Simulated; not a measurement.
# C3H5NO (methoxyacetonitrile) at CCSDT(Q)/MINI

Aim: the vertical ionisation energy of C3H5NO (methoxyacetonitrile) at CCSDT(Q)/MINI, from 2 runs. 

The results are computed with an electronic-structure code.

## Step 1: The structure to begin with

C3H5NO: 10 atoms, total charge 0, spin state singlet. SMILES: `COCC#N`. The coordinates come from a PBE0-D4/def2-TZVP relaxation.

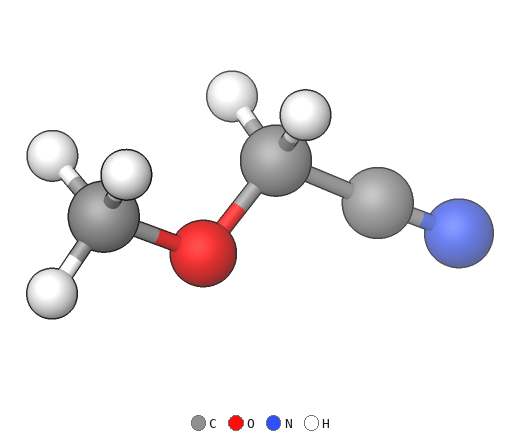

Viewed from a chosen angle; carbon grey, oxygen red, nitrogen blue, hydrogen white.

## Step 2: A single-point energy at CCSDT(Q)/MINI

Input file run.yaml:

```yaml
crystal:
  periodic: [false, false, false]
  atoms:
    - symbol: C
      position_ang: [0.002500, -0.162100, -1.509400]
    - symbol: O
      position_ang: [0.669600, -0.111300, -0.272700]
    - symbol: C
      position_ang: [-0.217300, 0.116000, 0.780100]
    - symbol: C
      position_ang: [0.518300, 0.160200, 2.039200]
    - symbol: N
      position_ang: [1.066300, 0.200800, 3.047400]
    - symbol: H
      position_ang: [-0.510800, 0.783800, -1.727000]
    - symbol: H
      position_ang: [0.758500, -0.341100, -2.272200]
    - symbol: H
      position_ang: [-0.733400, -0.976600, -1.534700]
    - symbol: H
      position_ang: [-0.975100, -0.679200, 0.851800]
    - symbol: H
      position_ang: [-0.753400, 1.070000, 0.660800]
basis:
  gaussian:
    orbitals: MINI.json
correlation:
  method: ccsdt_q
  electrons: outside_noble_gas
```

The basis set MINI is read from a file made from the Basis Set Exchange's data (not shown).

On the command line:

```console
dft run run.yaml --threads 1 --pin off --max-ram 2610MiB --events-out events.jsonl --progress --plain --runs-dir runs
```

What it wrote, shortened:

```text
Warning: RAYON_NUM_THREADS=1 ignored (pool sized by the plan → 1); use --threads N
Functional definition: HF
  name "HF"
[...]
598 factors; integrals over basis functions are off by at most 3.9e-8 eV
[...]
mean field -6635.56755423 eV, -243.8526098687 hartree, gradient 2.7e-6 eV, S^2 0.000000; 0 other end points of the search recorded, 0 dependent functions left out
5 core orbitals not correlated: weight in the atoms' cores, before any rotation towards them, 1.000 or more for the frozen orbitals, at most 0.000 for the correlated occupied ones
reference -6635.56755423 eV, -243.8526098687 hartree; 14, 14 occupied and 11, 11 virtual orbitals, 598 factors
second order -6.93352740 eV of doubles, -0.00000000 eV of singles
cycle   1  -7.60970826 eV  change   -6.8e-1 eV  update   8.4e-2
[...]
cycle  12  -8.21104238 eV  change   -1.7e-7 eV  update   1.9e-6
perturbative correction -0.03955958 eV, -0.0014537879 hartree
Total energy: -6643.81815620 eV, -244.1558138986 hartree
```

Run time: 7.2 s. Hardware: 1 thread of Intel Xeon Platinum 8259CL at 2.50GHz (Skylake/Cascade Lake), shared host; peak memory 0.15 GiB.

## Step 3: The doublet cation

Changes to run.yaml since step 2:

```diff
@@ -26,2 +26,6 @@
     orbitals: MINI.json
+total_charge: 1
+magnetization:
+  spin_polarized: true
+  initial_magnetization: 1
 correlation:
```

The basis set MINI is read from a file made from the Basis Set Exchange's data (not shown).

On the command line:

```console
dft run run.yaml --threads 1 --pin off --max-ram 2610MiB --events-out events.jsonl --progress --plain --runs-dir runs
```

What it wrote, shortened:

```text
Warning: RAYON_NUM_THREADS=1 ignored (pool sized by the plan → 1); use --threads N
[... 2 set-up lines as earlier in the session ...]
[...]
597 factors; integrals over basis functions are off by at most 3.9e-8 eV
[...]
mean field -6624.64027643 eV, -243.4510398165 hartree, gradient 5.7e-6 eV, S^2 0.761661; 3 other end points of the search recorded, 0 dependent functions left out
5 core orbitals not correlated: weight in the atoms' cores, before any rotation towards them, 1.000 or more for the frozen orbitals, at most 0.000 for the correlated occupied ones
reference -6624.64027643 eV, -243.4510398165 hartree; 14, 13 occupied and 11, 12 virtual orbitals, 597 factors
second order -6.81478074 eV of doubles, -0.00000000 eV of singles
cycle   1  -7.48704190 eV  change   -6.7e-1 eV  update   8.9e-2
[...]
cycle  20  -8.18573530 eV  change   -1.7e-7 eV  update   1.5e-6
perturbative correction -0.04272811 eV, -0.0015702292 hartree
Total energy: -6632.86873985 eV, -243.7534302696 hartree
```

Wall time 34 s (1 thread of Intel Xeon Platinum 8259CL at 2.50GHz (Skylake/Cascade Lake), shared host); peak memory 0.56 GiB.

## Step 4: Summary of results

Level: CCSDT(Q)/MINI, 5 core orbitals frozen.

| quantity | value |
| --- | --- |
| singlet C3H5NO: total energy | -244.15581 Eh |
| singlet C3H5NO: correlation energy (5 core orbitals frozen) | -303.2 mEh |
| singlet C3H5NO: T1 diagnostic | 0.007 |
| doublet cation: total energy | -243.75343 Eh |
| doublet cation: correlation energy (5 core orbitals frozen) | -302.4 mEh |
| doublet cation: ⟨S²⟩ | 0.762 |
| doublet cation: T1 diagnostic | 0.017 |
| vertical ionisation energy (to the doublet cation) | 10.949 eV |

**Reading.** The vertical ionisation energy comes to 10.95 eV (252 kcal/mol).
